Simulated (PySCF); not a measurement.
```xyz
15

C     2.6599   -0.5598    0.3976
C     1.1932   -0.8027    0.2264
O     0.6250   -1.7824    0.6466
Si    0.1566    0.5404   -0.6881
P    -1.6357   -0.4787   -1.6187
Si   -2.6439    0.2812    0.2655
P    -0.9726    1.6845    0.9166
H     3.1176   -0.4670   -0.5850
H     3.1307   -1.3680    0.9532
H     2.7997    0.3846    0.9196
H     0.9625    1.3638   -1.5947
H    -1.3354   -1.7373   -1.1382
H    -2.8374   -0.7270    1.3036
H    -3.8788    0.9947   -0.0577
H    -1.3457    2.6817    0.0314
```

Geometry: GFN2-xTB.

All numbers below come from PBE0/pcSseg-1, SCF density, gas phase, non-relativistic in PySCF.

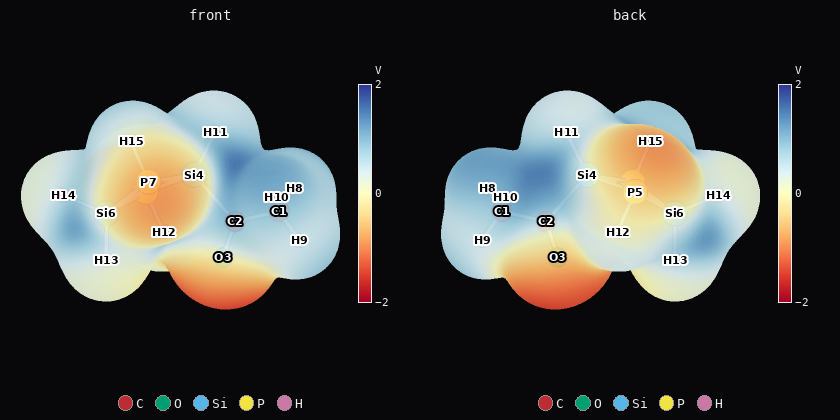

C2H8OP2Si2. The electrostatic potential painted on the density surface at 0.002 e/bohr³, seen from the front and from behind; red is negative and blue positive.

> Describe the electrostatic potential map.

The most negative region (about −1.4 V, or −32 kcal/mol for a unit charge) lies over O3, the most positive (about +1.5 V, or +35 kcal/mol for a unit charge) over C2 and Si4. O3 is a likely acceptor of a hydrogen bond.

Timing: the PBE0/pcSseg-1 NMR shielding run behind this (15 atoms in its input) took 40 s on one thread of Arm Neoverse V1, with a peak memory of 0.89 GiB. The host was shared with other jobs, which can slow a run.
